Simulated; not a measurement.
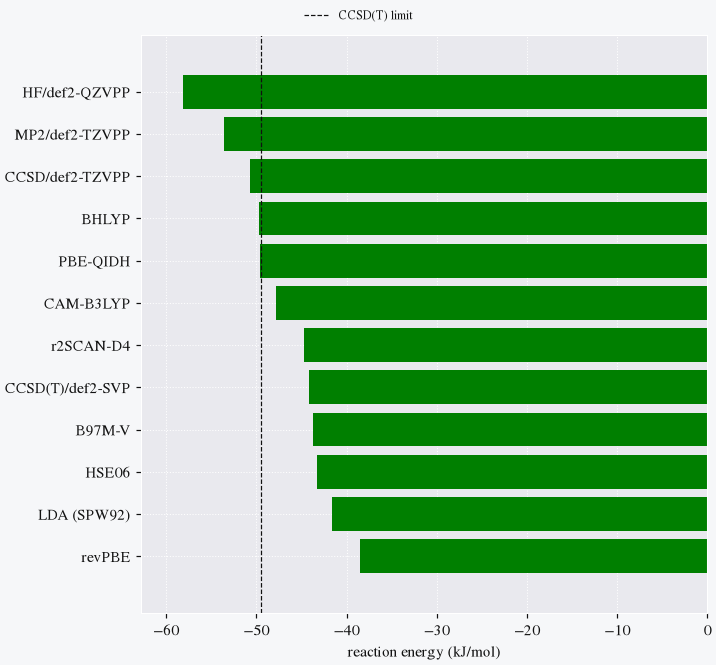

Electronic reaction energy of CH₄FNZn ([NH2][Zn][CH2]F) + NH₃ (N) → ZnN₂H₄ ([NH2][Zn][NH2]) + CH₃F (CF) (SMILES in brackets) at several levels (functionals in def2-TZVPP unless a basis is named), isolated molecules at PBE0-D4 triple-zeta geometries, minima by their frequencies, no zero-point or thermal terms. The line is frozen-core CCSD(T) at the basis limit (MP2 extrapolated from triple and quadruple zeta, plus CCSD(T) less MP2 in a smaller set). Choice of cores on heavy atoms: Zn/Cu 3s3p. PBE-QIDH holds a correlation term that converges slowly with the basis, so part of the distance to the limit is basis error. No dispersion term is added to BHLYP, PBE-QIDH, CAM-B3LYP, HSE06 and revPBE. The distance of MP2/def2-TZVPP, CCSD/def2-TZVPP and CCSD(T)/def2-SVP to the limit includes basis error.

> Which level comes closest to the line (CCSD(T) limit), and which misses most?

Closest PBE-QIDH (−49.6 kJ/mol), against −49.5 kJ/mol; farthest revPBE (−38.5 kJ/mol).

> Give the values.

```tsv
level	kJ/mol	less CCSD(T) limit
HF/def2-QZVPP	−58.1	−8.6
MP2/def2-TZVPP	−53.6	−4.1
CCSD/def2-TZVPP	−50.6	−1.2
BHLYP	−49.7	−0.2
PBE-QIDH	−49.6	−0.1
CAM-B3LYP	−47.8	1.7
r2SCAN-D4	−44.7	4.8
CCSD(T)/def2-SVP	−44.2	5.3
B97M-V	−43.8	5.7
HSE06	−43.2	6.3
LDA (SPW92)	−41.6	7.9
revPBE	−38.5	11.0
CCSD(T) limit	−49.5	0.0
```

Note: no scalar relativity up to krypton; one conformer of each flexible molecule.
